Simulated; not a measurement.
# Calculations on NH3 and related structures

### Relaxation

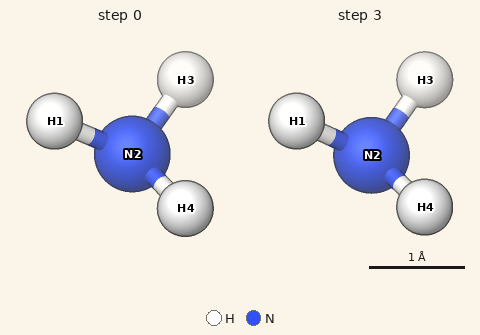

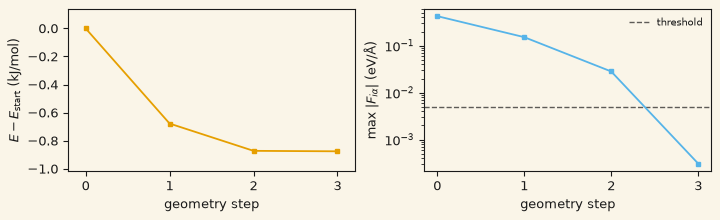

First and last geometry of a relaxation of NH3, with the history of the run. Style: ball-and-stick. Shown at a tilt.

It is one of the separated products of a reaction.

Theory: RKS PBE0-D4/def2-TZVP. Set-up: force threshold 0.005 eV/Å; at most 200 steps.

Q: What do the curves and the structures tell?

A: It converged. The energy falls by 0.88 kJ/mol in 3 geometry steps. The largest force component goes from 0.43 to 0.00031 eV/Å. N2 moves most after the best rigid fit: 0.026 Å. Largest moves by element: N 0.026 Å, H 0.021 Å. Near-neighbour distances that change, for instance: H1–N2 1.019 → 1.013 Å. Among the angles between lasting bonds that change: H1–N2–H3 109.5° → 107.1°.

```json
{"step": "0", "E − E(0), kJ/mol": "0.00", "largest force component, eV/Å": "0.4279"}
{"step": "1", "E − E(0), kJ/mol": "-0.68", "largest force component, eV/Å": "0.1525"}
{"step": "2", "E − E(0), kJ/mol": "-0.87", "largest force component, eV/Å": "0.0283"}
{"step": "3", "E − E(0), kJ/mol": "-0.88", "largest force component, eV/Å": "0.0003"}
```

### Relaxation

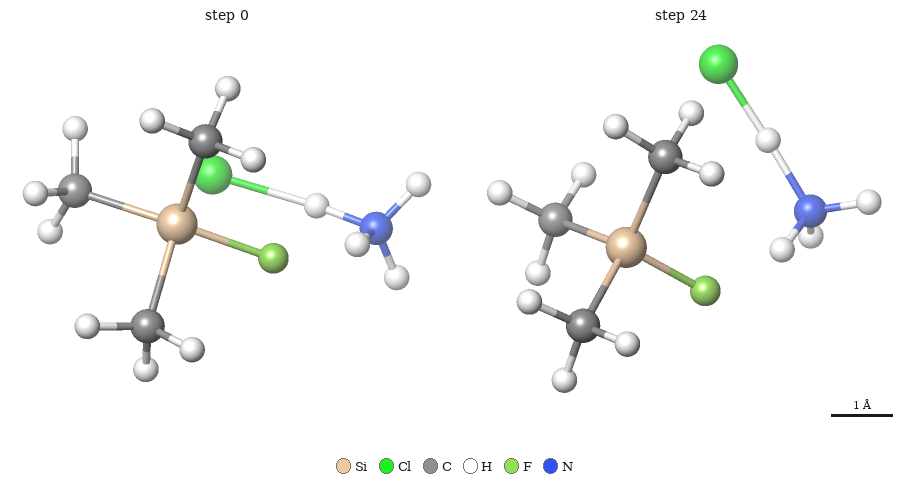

The structure of C₃H₁₃ClFNSi (started from a transition state, displaced along its imaginary mode) before (left) and after (right) a relaxation, at one scale.

Style: ball-and-stick. Shown at a tilt.

Theory: RKS PBE0-D4/def2-TZVP. (force threshold 0.005 eV/Å; at most 200 steps)

Q: Describe what moved and what it gained.

A: After 24 geometry steps the energy has fallen by 1.065 eV. Largest force component: 0.62 eV/Å at the start, 0.0048 eV/Å at the end. The largest move after the best rigid fit is that of the Cl atom, 2.02 Å. By element the largest moves are Cl 2.02 Å, H 1.37 Å, C 0.78 Å, F 0.66 Å, N 0.47 Å, Si 0.47 Å. Among the contacts that change: Cl–Si 2.749 → 4.223 Å, Cl–H 1.781 → 1.489 Å, H–N 1.115 → 1.356 Å, F–Si 1.704 → 1.640 Å. Among the angles between lasting bonds that change: C–Si–F 149.2° → 106.6°, C–Si–F 90.7° → 105.3°, C–Si–C 99.5° → 112.5°. The run took about 50 s of wall time on a shared GPU.

### Reaction

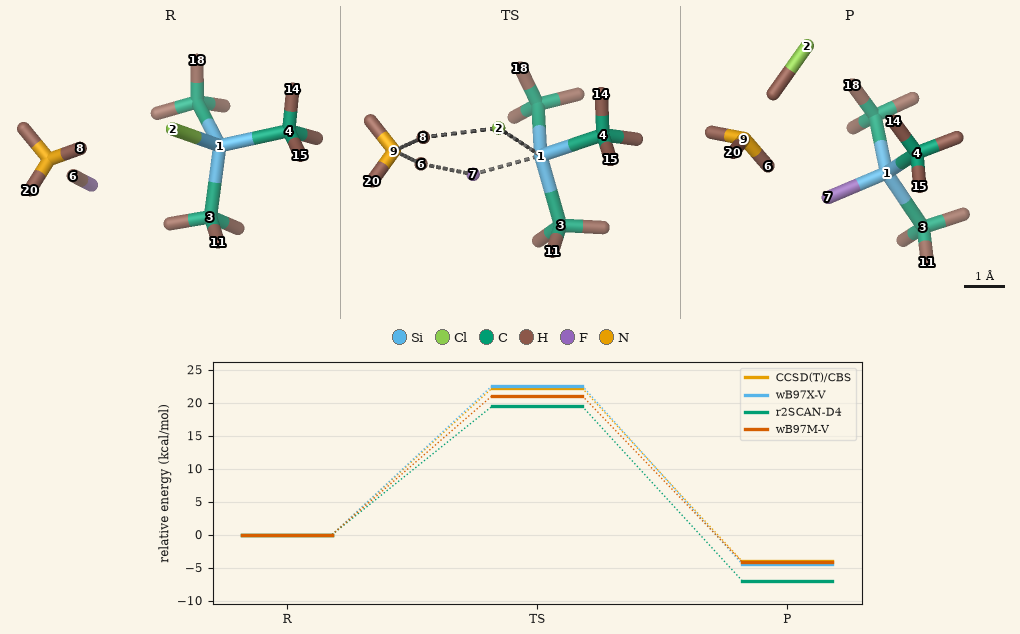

A reaction step of C3H13ClFNSi, with its energy diagram. A stick model, seen at a tilt. Dashed sticks mark bonds that form or break.

Stationary points at PBE0-D4/def2-TZVP, single-point energies with CCSD(T)/CBS, wB97X-V, r2SCAN-D4, wB97M-V (def2-TZVPP where no basis is named). The energies are electronic, without zero-point or thermal terms, and both ends are the relaxed geometries reached downhill from the saddle, with any fragments still in contact. CCSD(T)/CBS stands for a frozen-core estimate: MP2 correlation extrapolated from def2-TZVPP and def2-QZVPP, CCSD(T) minus MP2 from the smaller set.

### Describe the step and its energetics.

Counted by bonded pieces, R holds C₃H₉ClSi + HF + NH₃ and P holds C₃H₉FSi + HCl + NH₃. From R over the saddle to P, bonds form: F–Si (3.87 → 1.80 → 1.64 Å), Cl–H (2.49 → 1.95 → 1.49 Å), H–N (1.58 → 1.07 → 1.02 Å). Bonds break: Cl–Si (2.11 → 2.45 → 4.22 Å), F–H (0.98 → 1.47 → 1.92 Å), H–N (1.02 → 1.07 → 1.36 Å). The saddle has one imaginary mode, 148i cm⁻¹. With CCSD(T)/CBS the barrier is 22.2 kcal/mol from R and 26.3 kcal/mol from P, and P lies 4.0 kcal/mol below R.

```tsv
level	barrier from R (kcal/mol)	barrier from P (kcal/mol)	P less R (kcal/mol)
CCSD(T)/CBS	22.2	26.3	−4.0
wB97X-V	22.6	27.1	−4.5
r2SCAN-D4	19.5	26.5	−7.0
wB97M-V	21.1	25.2	−4.2
```

Against CCSD(T)/CBS, wB97X-V comes closest on the barrier from R (+0.4 kcal/mol) and r2SCAN-D4 misses most (−2.8 kcal/mol).

Hardware used for the timed run behind this: one NVIDIA H100 GPU, with 4 threads of AMD EPYC 7R13. The host and GPU were shared, and the program was a development build.
